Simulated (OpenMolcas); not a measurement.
**C2H3Br (vinyl bromide), step by step**

Wanted: the energy (HF/ANO-S-MB), then a single-point energy (CASSCF(6,6)/ANO-S-VDZ), then a single-point energy (CASPT2(6,6)/ANO-S-VDZ) of C2H3Br (vinyl bromide). 

The results are computed with OpenMolcas 26.06.

## (1) The molecule

C2H3Br has 6 atoms, charge 0, and is taken as a singlet. As SMILES, `C=CBr`. The coordinates come from a PBE0-D4/def2-TZVP relaxation.

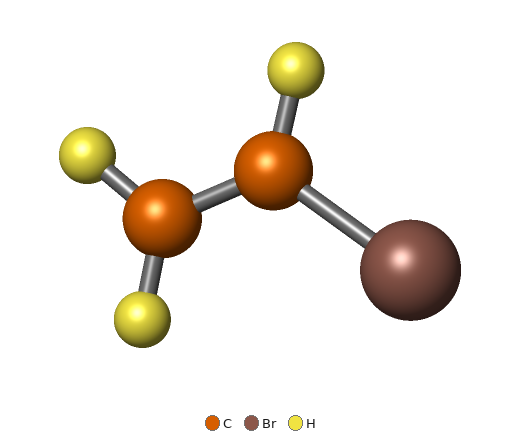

The structure, seen from a chosen angle (carbon orange, bromine brown, hydrogen yellow).

## (2) A single-point energy at HF/ANO-S-MB (run 1)

File step1.input:

```
* C2H3Br Hartree-Fock

&GATEWAY
  Coord
  6
  angstrom
  C       -0.550460       0.207600      -0.473000
  C        0.418150       0.025740       0.403150
  Br       1.201850      -1.649360       0.746820
  H       -0.963860      -0.603240      -1.059290
  H       -0.955390       1.202650      -0.619610
  H        0.849720       0.816610       1.001930
  Basis = ANO-S-MB
  Group = NoSym

&SEWARD

&SCF
  PrOrbitals = 1 1
```

Started as:

```console
$ export MOLCAS_MEM=1860
$ pymolcas step1.input > step1.log
```

The program printed:

```text
--- Start Module: gateway ---
[...]
--- Stop Module: gateway /rc=_RC_ALL_IS_WELL_ ---
--- Start Module: seward ---
[...]
      Basis functions           31
--- Stop Module: seward /rc=_RC_ALL_IS_WELL_ ---
[...]
--- Start Module: scf ---
[...]
       Convergence after  10 Iterations
[...]
::    Total SCF energy                              -2649.6661000422
[...]
      Total spin, S                                     0.0000000000
[...]
      Total electronic charge=   50.000000
      Total            charge=   -0.000000
[...]
      Dipole Moment (debye):
      Origin of the operator (angstrom)=    0.8701   -1.1887    0.5420
                   X= -2.4506E-01               Y=  6.2572E-01               Z= -8.3093E-02           Total=  6.7711E-01
      Quadrupole Moment (debye*angstrom):
[...]
--- Stop Module: scf /rc=_RC_ALL_IS_WELL_ ---
[...]
```

Wall time 2.2 s (1 thread of Arm Neoverse V2, shared host); peak memory 0.37 GiB.

## (3) The energy at CASSCF(6,6)/ANO-S-VDZ (run 2)

File step2.input:

```
&GATEWAY
Coord
6
angstrom
C       -0.550460       0.207600      -0.473000
C        0.418150       0.025740       0.403150
Br       1.201850      -1.649360       0.746820
H       -0.963860      -0.603240      -1.059290
H       -0.955390       1.202650      -0.619610
H        0.849720       0.816610       1.001930
Basis=ANO-S-MB
Group=NoSym
&SEWARD
&RASSCF
FileOrb=$CurrDir/step1.ScfOrb
Spin=1
Nactel=6 0 0
Inactive=22
Ras2=6
OrbListing=Nothing
>>> COPY $Project.RunFile RUNFIL1
>>> COPY $Project.RasOrb INPORB
&GATEWAY
Coord
6
angstrom
C       -0.550460       0.207600      -0.473000
C        0.418150       0.025740       0.403150
Br       1.201850      -1.649360       0.746820
H       -0.963860      -0.603240      -1.059290
H       -0.955390       1.202650      -0.619610
H        0.849720       0.816610       1.001930
Basis=ANO-S-VDZ
Group=NoSym
&SEWARD
>>> COPY $Project.RunFile RUNFIL2
&EXPBAS
&RASSCF
FileOrb=$Project.ExpOrb
Spin=1
Nactel=6 0 0
Inactive=22
Ras2=6
OrbListing=Nothing
OrbAppear=Compact
```

Started as:

```console
$ export MOLCAS_MEM=1860
$ pymolcas step2.input > step2.log
```

The program printed:

```text
--- Start Module: gateway ---
[...]
      Basis functions           31
[...]
      Number of active orbitals                  6
[...]
      Spin quantum number                      0.0
[...]
      Active orbitals                            6
[...]
      Number of CSFs                           175
[...]
      Number of root(s) required                 1
[...]
      Convergence after 40 iterations
[...]
      printout of CI-coefficients larger than  0.05 for root  1
      energy=   -2649.737480
      conf/sym  111111     Coeff  Weight
             1  222000  -0.96660 0.93431
            26  u2du0d   0.07010 0.00491
            31  202020   0.11688 0.01366
            36  ud2ud0  -0.05507 0.00303
            41  022200   0.18639 0.03474
      Natural orbitals and occupation numbers for root  1
      sym 1:   1.915779   1.965339   1.985034   0.084093   0.034848   0.014908
      ************************************************************************************************************************
      *                                                    Final results                                                     *
[...]
::    RASSCF root number  1 Total energy:  -2649.73747965
[...]
      Basis functions           46
[...]
--- Start Module: expbas ---
[...]
      Convergence after 11 iterations
[...]
      Natural orbitals and occupation numbers for root  1
      sym 1:   1.920203   1.965860   1.982515   0.079570   0.034768   0.017085
      ************************************************************************************************************************
      *                                                    Final results                                                     *
[...]
::    RASSCF root number  1 Total energy:  -2649.93134119
[...]
      Total electronic charge=   50.000000
      Total            charge=   -0.000000
[...]
```

Wall time 6.6 s (1 thread of Arm Neoverse V2, shared host); peak memory 0.38 GiB.

## (4) The energy at CASPT2(6,6)/ANO-S-VDZ (ipea shift 0.25 Eh, pt2 variant SS) (run 3)

File step3.inp:

```
* C2H3Br CASPT2

&GATEWAY
 Coord
 6
 angstrom
 C       -0.550460       0.207600      -0.473000
 C        0.418150       0.025740       0.403150
 Br       1.201850      -1.649360       0.746820
 H       -0.963860      -0.603240      -1.059290
 H       -0.955390       1.202650      -0.619610
 H        0.849720       0.816610       1.001930
 Basis
 ANO-S-VDZ
 Group
 NoSym

&SEWARD

&RASSCF
 FileOrb
 $CurrDir/step2.RasOrb
 Spin
 1
 Nactel
 6 0 0
 Inactive
 22
 Ras2
 6
 OrbListing
 Nothing
 OrbAppear
 Compact

&CASPT2
 Imaginary
 0.2
```

Started as:

```console
$ export MOLCAS_MEM=1860
$ pymolcas step3.inp > step3.log
```

The program printed:

```text
--- Start Module: gateway ---
[...]
--- Stop Module: gateway /rc=_RC_ALL_IS_WELL_ ---
[...]
      Basis functions           46
[...]
      Number of active orbitals                  6
[...]
      Spin quantum number                      0.0
[...]
      Active orbitals                            6
[...]
      Number of CSFs                           175
[...]
      Number of root(s) required                 1
[...]
      Convergence after  4 iterations
[...]
      printout of CI-coefficients larger than  0.05 for root  1
      energy=   -2649.931341
      conf/sym  111111     Coeff  Weight
             1  222000  -0.96726 0.93560
            26  u2du0d   0.07376 0.00544
            31  202020   0.11432 0.01307
            36  ud2ud0  -0.05831 0.00340
            41  022200   0.17833 0.03180
            51  u2ud0d  -0.05136 0.00264
      Natural orbitals and occupation numbers for root  1
      sym 1:   1.920203   1.965860   1.982515   0.079569   0.034767   0.017085
      ************************************************************************************************************************
      *                                                    Final results                                                     *
[...]
::    RASSCF root number  1 Total energy:  -2649.93134119
[...]
      Total electronic charge=   50.000000
      Total            charge=   -0.000000
[...]
      Dipole Moment (debye):
      Origin of the operator (angstrom)=    0.8701   -1.1887    0.5420
                   X= -9.6705E-01               Y=  1.6569E+00               Z= -5.2208E-01           Total=  1.9882E+00
      Quadrupole Moment (debye*angstrom):
[...]
      E2 (Variational):          -0.1220641520
      Total energy:           -2650.0534053462
[...]
      Reference weight:           0.94897
[...]
::    CASPT2 Root  1     Total energy:  -2650.05340535
[...]
```

Wall time 3.3 s (1 thread of Arm Neoverse V2, shared host); peak memory 0.38 GiB.

## (5) What came out

| quantity | value |
| --- | --- |
| run 1, HF/ANO-S-MB: total energy | -2649.66610 Eh |
| run 1, HF/ANO-S-MB: dipole moment | 0.68 D |
| run 1, HF/ANO-S-MB: HOMO energy | -11.66 eV |
| run 1, HF/ANO-S-MB: LUMO energy | 2.61 eV |
| run 1, HF/ANO-S-MB: HOMO–LUMO gap | 14.28 eV |
| run 2, CASSCF(6,6)/ANO-S-VDZ: total energy | -2649.93134 Eh |
| run 2, CASSCF(6,6)/ANO-S-VDZ: dipole moment (CASSCF density) | 1.99 D |
| run 3, CASPT2(6,6)/ANO-S-VDZ: total energy | -2650.05341 Eh |
| run 3, CASPT2(6,6)/ANO-S-VDZ: dipole moment (CASSCF density) | 1.99 D |

**Reading.** Mulliken charges (run 1, HF/ANO-S-MB) run from -0.48 on C1 to +0.25 on H6; they depend strongly on the basis. Mulliken charges (run 3, CASPT2(6,6)/ANO-S-VDZ) of the CASSCF density run from -0.30 on C2 to +0.22 on H6; they depend strongly on the basis.
